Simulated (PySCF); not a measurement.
C4H5F2N (SMILES [H]/N=C\C(=C\F)CF)

The calculation's input:

```
{"job": {"kind": "uv", "xc": "PBE0", "basis": "def2-SVPD", "nstates": 6, "ntriplets": 2}, "charge": 0, "multiplicity": 1}
N     -1.977290    -0.728446     0.800164
C     -0.878613    -1.054483     0.289539
C      0.238811    -0.191525    -0.128283
C      1.326480    -0.757082    -0.648736
F      2.379151    -0.052423    -1.072327
C      0.117170     1.303411     0.008338
F     -0.221935     1.661445     1.291204
H     -2.112104     0.265647     0.975494
H     -0.718550    -2.116089     0.118219
H      1.461730    -1.819714    -0.792223
H     -0.677210     1.687633    -0.645147
H      1.063557     1.800940    -0.222268
```

Launched as:

```sh
OMP_NUM_THREADS=1 python probes_run.py task.json out
```

Geometry: GFN2-xTB.

Theory: PBE0/def2-SVPD, SCF density, gas phase (PySCF).

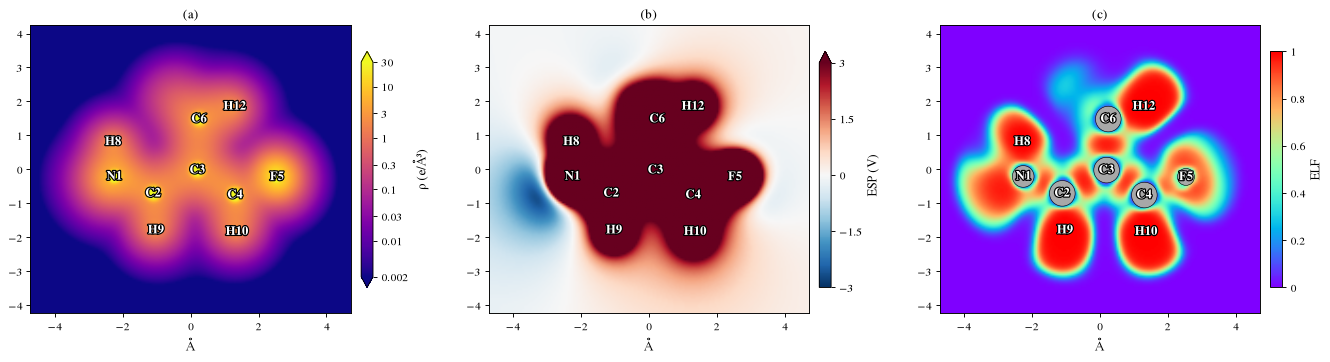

Figure 1. (a) electron density; (b) molecular electrostatic potential; (c) ELF on the plane of atoms C2, N1 and H8. Grey discs cover the atomic cores in the ELF map.

Q: Interpret the plot.

A: The plane passes through N, C, F and H nuclei. C–N (1.25 Å): ρ is about 2.9 e/Å³ halfway; the ELF peaks at about 0.90 between the atoms: a multiple bond. C–C (1.33 Å): ρ at the midpoint is about 2.3 e/Å³; the ELF peaks at about 0.95 between the atoms: a short, multiple covalent bond. C–F (1.34 Å): ρ at the midpoint is about 2.3 e/Å³; the ELF peaks at about 0.85 between the atoms; a polar covalent bond. N–H (1.02 Å): ρ at the midpoint is about 2.8 e/Å³; the ELF climbs to about 1 towards the hydrogen, as it does in any bond to H; an ordinary covalent bond to hydrogen. C–C (1.47 Å): ρ at the midpoint is about 1.8 e/Å³; the ELF peaks at about 0.95 between the atoms, as expected for localised, covalent bonding. The ELF also peaks beside N1 and F5, away from the bonds: lone-pair regions. In this plane, outside the dense part of the molecule, the potential is most negative (−2.6 V) near N1.

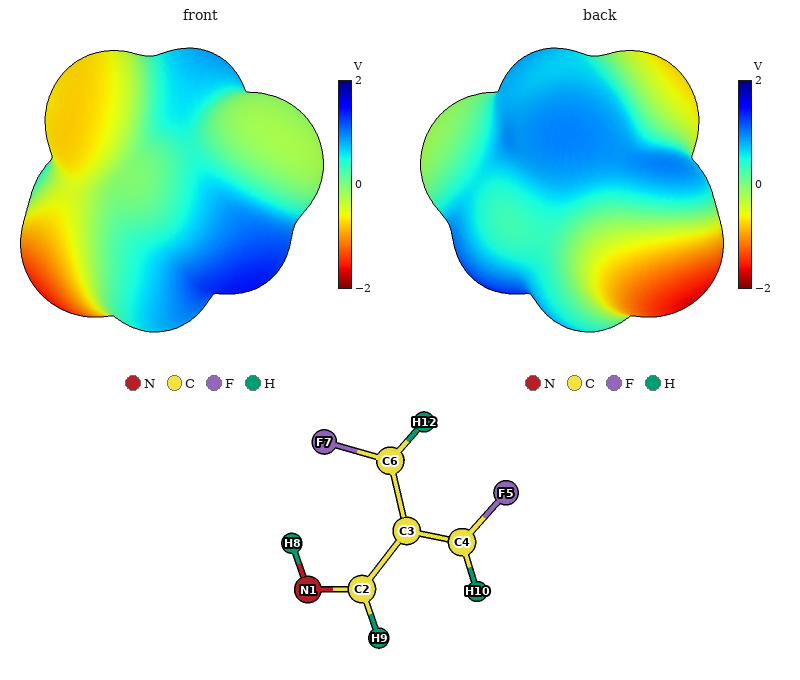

Figure 2. The electrostatic potential painted on the density surface at 0.001 e/bohr³, seen from the front and from behind; red is negative and blue positive. The bare structure is drawn below in the same view.

Q: Describe the electrostatic potential map.

A: The most negative region (about −1.6 V) lies over N1, the most positive (about +1.4 V) over H10. N1 is a likely acceptor of a hydrogen bond.

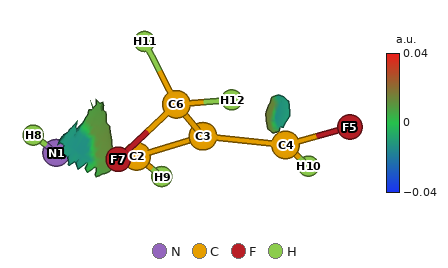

Figure 3. Non-covalent interaction (NCI) plot: the surface where the reduced density gradient is 0.5, for densities under 0.05 a.u., coloured by sign(λ₂)ρ; seen from one side.

Q: What holds or crowds the atoms apart from the covalent bonds?

A:
- H8···F7 (2.4 Å): a hydrogen bond (blue, attractive)
- Between H12 and C6 on one side and F5 and C4 on the other: a weak contact, attractive (blue-green) on one side and crowded (olive to red) on the other

Time and hardware: the TDDFT PBE0/def2-SVPD run behind this (12 atoms in its input) took 25 s of wall time on one thread of Intel Xeon Platinum 8488C, with a peak memory of 0.75 GiB. The host was shared with other jobs.
